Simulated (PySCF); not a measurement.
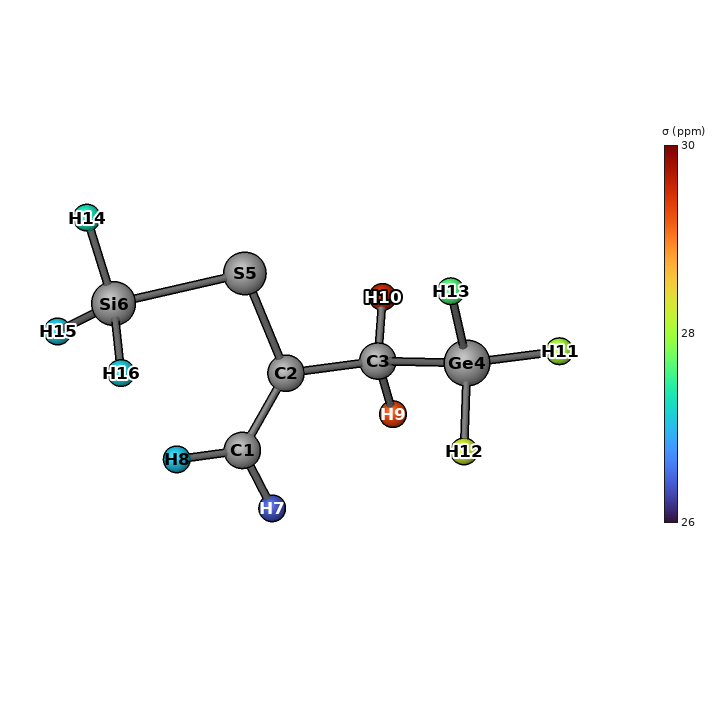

Atoms are coloured by their isotropic NMR shieldings (H only, the others grey). The geometry was computed by an optimisation with GFN2-xTB. No frequency run is at hand to confirm it as a minimum. Properties computed with GIAO PBE0/pcSseg-1 NMR shielding, non-relativistic, gas phase (PySCF 2.14.0).

Which H atom is the most shielded (lowest chemical shift)?

H10 (29.57 ppm).

Which H atom is the least shielded (highest chemical shift)?

H7 (26.41 ppm).

How wide is the range of H shifts?

3.16 ppm.

List the isotropic NMR shieldings of the H atoms.

```json
{"atom": "H7", "σ (ppm)": "26.41"}
{"atom": "H8", "σ (ppm)": "27.06"}
{"atom": "H9", "σ (ppm)": "29.32"}
{"atom": "H10", "σ (ppm)": "29.57"}
{"atom": "H11", "σ (ppm)": "28.02"}
{"atom": "H12", "σ (ppm)": "28.26"}
{"atom": "H13", "σ (ppm)": "27.65"}
{"atom": "H14", "σ (ppm)": "27.32"}
{"atom": "H15", "σ (ppm)": "27.08"}
{"atom": "H16", "σ (ppm)": "27.11"}
```

The geometry is semi-empirical. Around Ge, Si such bond lengths and angles can be off by a tenth of an ångström or more and by several degrees, and values that hang on the shape move with them.

The PBE0/pcSseg-1 NMR shielding run behind this (16 atoms in its input) needed 36 s of wall time on one thread of Arm Neoverse V1, with a peak memory of 0.78 GiB. The host was shared with other jobs.
